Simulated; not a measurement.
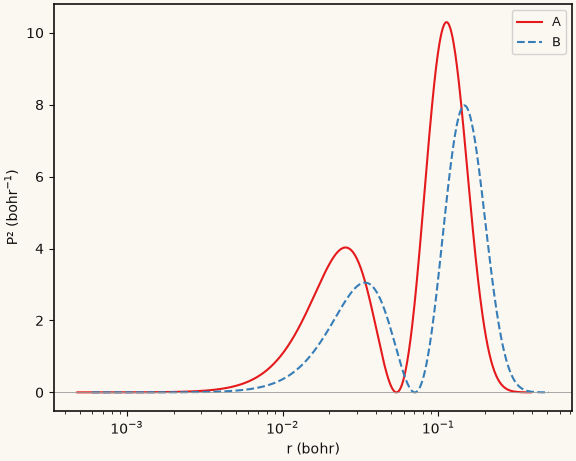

Two nuclei with the same 14 electrons, [Ne] 3s2 3p2 (high spin), were computed: Po⁷⁰⁺; Rf⁹⁰⁺. Method: scalar-relativistic Kohn-Sham, r2SCAN, spin-polarised, spherical densities, finite nucleus; computed with the in-house radial solver.

The plot shows P² of the 3p up orbital in both runs (large components where relativistic).

Which curve belongs to which run?

A is Rf⁹⁰⁺ (⟨r⟩ = 0.119 bohr, eigenvalue −14.20 keV); B is Po⁷⁰⁺ (⟨r⟩ = 0.156 bohr, eigenvalue −8536 eV). The larger nuclear charge pulls the orbital in.

Cost: two timed runs behind this took 0.07 s of wall time each, on one thread (processor not recorded).
